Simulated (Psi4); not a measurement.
**triplet ICl: levels of theory compared**

Aim: a comparison of 6 runs (U-revPBE/def2-TZVP, UBLYP/def2-TZVP, UDSD-PBEP86/def2-TZVP, UM06-2X/def2-TZVP, UPBE/def2-TZVP, UMP3/def2-TZVP) of triplet ICl. 

The calculation is run with Psi4 1.11.

4 further runs of the same task are left out: 4 that didn't finish.

### Step 1. The molecule

ICl: 2 atoms, total charge 0, spin state triplet. As SMILES of the parent species, `ClI`. The shape is that of a PBE0-D4/def2-TZVP optimisation. That shape belongs to the parent species and isn't relaxed for this state.

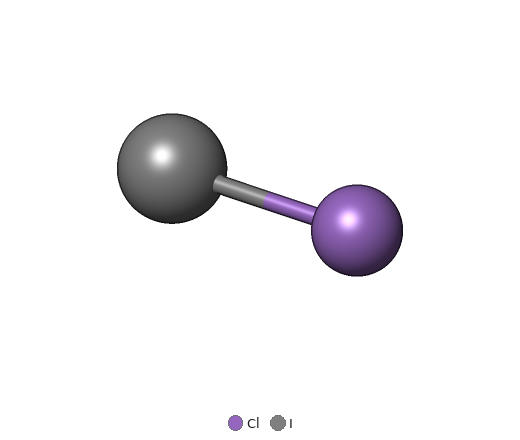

Viewed from a chosen angle; chlorine purple, iodine grey.

### Step 2. Energy and gradient at U-revPBE/def2-TZVP (core potential) (run 1)

Input file calc.in:

```
memory 2200 MB

molecule {
  0 3
  Cl     0.000000     0.000000    -0.002580
  I      0.000000     0.000000     2.309100
  symmetry c1
}

set basis def2-TZVP
set reference uks
set puream true
set e_convergence 1e-09
set d_convergence 1e-08
set scf_type pk
set dft_radial_points 99
set dft_spherical_points 590
set maxiter 100

e, wfn = gradient('revpbe', return_wfn=True)
```

Command:

```sh
$ psi4 -n 1 calc.in calc.out
```

calc.out:

```text
[...]
    !!!  WARNING: ECP capability is in beta. Please check occupations closely.  !!!
[...]
  Running in c1 symmetry.
[...]
  Nuclear repulsion =   97.288688112000813
[...]
  Multiplicity = 3
[...]
  Nalpha       = 22
  Nbeta        = 20
[...]
    Number of basis functions: 87
[...]
   @UKS iter   1:  -757.34897547063383   -1.64715e+00   1.11805e-02 DIIS/ADIIS
[...]
   @UKS iter  17:  -757.80224007387153   -4.05862e-11   8.60567e-09 DIIS
[...]
   @S^2 Observed:                2.002819428E+00
[...]
    Orbital Energies [Eh]
    ---------------------
    Alpha Occupied:
       1A   -100.683519     2A     -9.185421     3A     -7.000876
       4A     -6.999541     5A     -6.991512     6A     -6.658760
       7A     -4.724179     8A     -4.721495     9A     -4.709983
      10A     -1.864030    11A     -1.863466    12A     -1.853926
      13A     -1.851669    14A     -1.849213    15A     -0.785766
      16A     -0.656869    17A     -0.390069    18A     -0.346177
      19A     -0.324327    20A     -0.274330    21A     -0.247840
      22A     -0.165522
    Alpha Virtual:
      23A      0.106726    24A      0.117602    25A      0.130674
[...]
  @UKS Final Energy:  -757.80224007387153
   => Energetics <=
    Nuclear Repulsion Energy =             97.2886881120008127
    One-Electron Energy =               -1346.9527176328465430
    Two-Electron Energy =                 542.3110298046464095
    DFT Exchange-Correlation Energy =     -50.4492403576721671
    Empirical Dispersion Energy =           0.0000000000000000
    VV10 Nonlocal Energy =                  0.0000000000000000
    Total Energy =                       -757.8022400738715305
[...]
 Multipole Moments:
 ------------------------------------------------------------------------------------
     Multipole            Electronic (a.u.)      Nuclear  (a.u.)        Total (a.u.)
 ------------------------------------------------------------------------------------
 L = 1.  Multiply by 2.5417464519 to convert [e a0] to [Debye]
 Dipole X            :          0.0000001            0.0000000            0.0000001
 Dipole Y            :         -0.0000000            0.0000000           -0.0000000
 Dipole Z            :         35.0430343          -34.6282319            0.4148024
 Magnitude           :                                                    0.4148024
[...]
  -Total Gradient:
     Atom            X                  Y                   Z
    ------   -----------------  -----------------  -----------------
       1       -0.000000000210     0.000000000077     0.087511137108
       2        0.000000000211    -0.000000000078    -0.087507494264
[...]
```

It took 9.3 s on 1 thread of AMD EPYC 9R45 (Zen 5), shared host; peak memory 0.54 GiB.

### Step 3. The energy at UBLYP/def2-TZVP (core potential) (run 2)

Input file input.dat:

```
memory 2200 MB

molecule mol {
  0 3
  Cl
  I 1 2.31168
  symmetry c1
}

set {
  basis def2-TZVP
  reference uks
  puream true
  e_convergence 1e-09
  d_convergence 1e-06
  scf_type pk
  dft_radial_points 99
  dft_spherical_points 590
  maxiter 150
  level_shift 0.3
  level_shift_cutoff 1e-09
}

e_tot, wfn = energy('blyp', return_wfn=True)
oeprop(wfn, 'MAYER_INDICES', 'QUADRUPOLE', 'MULLIKEN_CHARGES')
```

Command:

```sh
$ psi4 -i input.dat -o output.dat -n 1
```

output.dat:

```text
[...]
    !!!  WARNING: ECP capability is in beta. Please check occupations closely.  !!!
[...]
  Running in c1 symmetry.
[...]
  Nuclear repulsion =   97.288688112000841
[...]
  Multiplicity = 3
[...]
  Nalpha       = 22
  Nbeta        = 20
[...]
    Number of basis functions: 87
[...]
   @UKS iter   1:  -757.28874595575428   -1.62371e+00   1.15582e-02 DIIS/ADIIS/SHIFT
[...]
   @UKS iter  26:  -757.78879412368133   -6.87578e-10   3.56587e-07 DIIS/SHIFT
[...]
   @S^2 Observed:                2.002148768E+00
[...]
  @UKS Final Energy:  -757.78879412368133
   => Energetics <=
    Nuclear Repulsion Energy =             97.2886881120008411
    One-Electron Energy =               -1346.9219442044270636
    Two-Electron Energy =                 542.2766340654304713
    DFT Exchange-Correlation Energy =     -50.4321720966857328
    Empirical Dispersion Energy =           0.0000000000000000
    VV10 Nonlocal Energy =                  0.0000000000000000
    Total Energy =                       -757.7887941236813276
[...]
 Multipole Moments:
 ------------------------------------------------------------------------------------
     Multipole            Electronic (a.u.)      Nuclear  (a.u.)        Total (a.u.)
 ------------------------------------------------------------------------------------
 L = 1.  Multiply by 2.5417464519 to convert [e a0] to [Debye]
 Dipole X            :          0.0000008            0.0000000            0.0000008
 Dipole Y            :         -0.0000000            0.0000000           -0.0000000
 Dipole Z            :         35.0134175          -34.6282319            0.3851856
 Magnitude           :                                                    0.3851856
 L = 2.  Multiply by 1.3450342976 to convert [e a0^2] to [Debye ang]
 Quadrupole XX       :        -29.9302794            0.0000000          -29.9302794
 Quadrupole XY       :          0.0408218            0.0000000            0.0408218
[...]
  Mulliken Charges: (a.u.)
   Center  Symbol    Alpha    Beta     Spin     Total
       1    CL     8.91777  8.24346  0.67431 -0.16124
       2     I    13.08223 11.75654  1.32569  0.16124
   Total alpha = 22.00000, Total beta = 20.00000, Total charge =  0.00000
  Mayer Bond Indices:
  Total Bond Index:
  Irrep: 1 Size: 2 x 2
                 1                   2
[...]
```

Wall time 7.8 s (1 thread of AMD EPYC 9R45 (Zen 5), shared host); peak memory 0.54 GiB.

Runs 3 to 5 aren't shown in full; the table further down has their settings and results.

### Step 4. The energy at UMP3/def2-TZVP (core potential) (run 6)

Input file cli_ase.py:

```python
import numpy as np
from ase.calculators.psi4 import Psi4
from ase import Atoms

atoms = Atoms(['Cl', 'I'], positions=[
    [0.000000, 0.000000, -0.002580],
    [0.000000, 0.000000, 2.309100],
])
calc = Psi4(atoms=atoms, method='mp3', basis='def2-TZVP', memory='2200MB', num_threads=1, charge=0, multiplicity=3, label='cli', reference='uhf')
calc.psi4.set_options({'puream': True, 'e_convergence': 1e-09, 'd_convergence': 1e-08, 'scf_type': 'pk', 'num_frozen_docc': 9, 'maxiter': 100, 'mp_type': 'conv'})
atoms.calc = calc

print(f'energy: {atoms.get_potential_energy():.6f} eV')
```

Command:

```sh
$ python cli_ase.py
```

cli.dat:

```text
[...]
    !!!  WARNING: ECP capability is in beta. Please check occupations closely.  !!!
[...]
  Running in c1 symmetry.
[...]
  Nuclear repulsion =   97.288688112000784
[...]
  Multiplicity = 3
[...]
  Nalpha       = 22
  Nbeta        = 20
[...]
    Number of basis functions: 87
[...]
   @UHF iter   1:  -756.02151914190188   -2.83582e+00   5.29115e-03 DIIS/ADIIS
[...]
   @UHF iter  14:  -756.08981171214396   -1.92131e-11   9.08295e-09 DIIS
[...]
   @S^2 Observed:                2.021763290E+00
[...]
    Orbital Energies [Eh]
    ---------------------
    Alpha Occupied:
       1A   -104.814800     2A    -10.545558     3A     -8.020788
       4A     -8.011531     5A     -8.007798     6A     -7.809972
       7A     -5.667485     8A     -5.658489     9A     -5.646220
      10A     -2.361817    11A     -2.359356    12A     -2.349540
      13A     -2.342499    14A     -2.341470    15A     -1.129484
      16A     -0.956314    17A     -0.591127    18A     -0.533349
      19A     -0.501731    20A     -0.439030    21A     -0.403100
      22A     -0.307658
    Alpha Virtual:
      23A      0.227413    24A      0.229061    25A      0.246375
[...]
  @UHF Final Energy:  -756.08981171214396
   => Energetics <=
    Nuclear Repulsion Energy =             97.2886881120007843
    One-Electron Energy =               -1346.5222433581639052
    Two-Electron Energy =                 493.1437435340191655
    Total Energy =                       -756.0898117121439554
  UHF NO Occupations:
  HONO-2 :   20  A 1.9953889
  HONO-1 :   21  A 1.0000000
[...]
 Multipole Moments:
 ------------------------------------------------------------------------------------
     Multipole            Electronic (a.u.)      Nuclear  (a.u.)        Total (a.u.)
 ------------------------------------------------------------------------------------
 L = 1.  Multiply by 2.5417464519 to convert [e a0] to [Debye]
 Dipole X            :         -0.0000000            0.0000000           -0.0000000
 Dipole Y            :         -0.0000000            0.0000000           -0.0000000
 Dipole Z            :         35.5397632          -34.6282319            0.9115313
 Magnitude           :                                                    0.9115313
[...]
	SCS-MP2 Total Energy (a.u.)        :  -756.69013815011374
	SOS-MP2 Total Energy (a.u.)        :  -756.65746636713243
[...]
	SOS-PI-MP2 Total Energy (a.u.)     :  -756.70113210982390
[...]
	MP2 Total Energy (a.u.)            :  -756.75548171607591
[...]
	SCS-MP3 Total Energy (a.u.)        :  -756.68595986165496
[...]
	MP3 Total Energy (a.u.)            :  -756.73876856224081
[...]
```

The script printed:

```text
energy: -20591.910751 eV
```

It took 8.1 s on 1 thread of AMD EPYC 9R45 (Zen 5), shared host; peak memory 0.59 GiB.

### Step 5. All runs side by side

```
run                                                                    level      task  density convergence threshold  energy (Eh)  dipole moment (D)  HOMO energy (eV)   ⟨S²⟩  wall time
  1                                      U-revPBE/def2-TZVP (core potential)  gradient                          1e-08  -757.802240               1.05             -4.50  2.003      9.3 s
  2                                         UBLYP/def2-TZVP (core potential)    energy                          1e-06  -757.788794               0.98             -4.35  2.002      7.8 s
  3  UDSD-PBEP86/def2-TZVP (core potential, density fitting for correlation)    energy                          1e-08  -757.206673                  –             -7.46  2.015      5.4 s
  4                                       UM06-2X/def2-TZVP (core potential)  gradient                          1e-08  -757.742864               2.09             -6.69  2.010       14 s
  5                                          UPBE/def2-TZVP (core potential)  gradient                          1e-08  -757.645298               1.04             -4.55  2.002      9.6 s
  6                                          UMP3/def2-TZVP (core potential)    energy                          1e-08  -756.738769                  –             -8.37  2.022      8.1 s
```

### Step 6. What came out

```
                                                         quantity          value
                                              run 6: total energy  -756.73877 Eh
run 6: HOMO energy (Hartree–Fock orbitals) (highest over α and β)       -8.37 eV
 run 6: LUMO energy (Hartree–Fock orbitals) (lowest over α and β)       -1.84 eV
               run 6: correlation energy (9 core orbitals frozen)     -649.0 mEh
                         run 6: ⟨S²⟩ of the reference determinant          2.022
```

In words: Over runs 1, 2, 4, 5 the dipole moment (its size) runs from 0.98 D (UBLYP/def2-TZVP) to 2.09 D (UM06-2X/def2-TZVP). Totals of different functionals can't be ranked against each other. All runs together took 54 s, the longest 14 s.
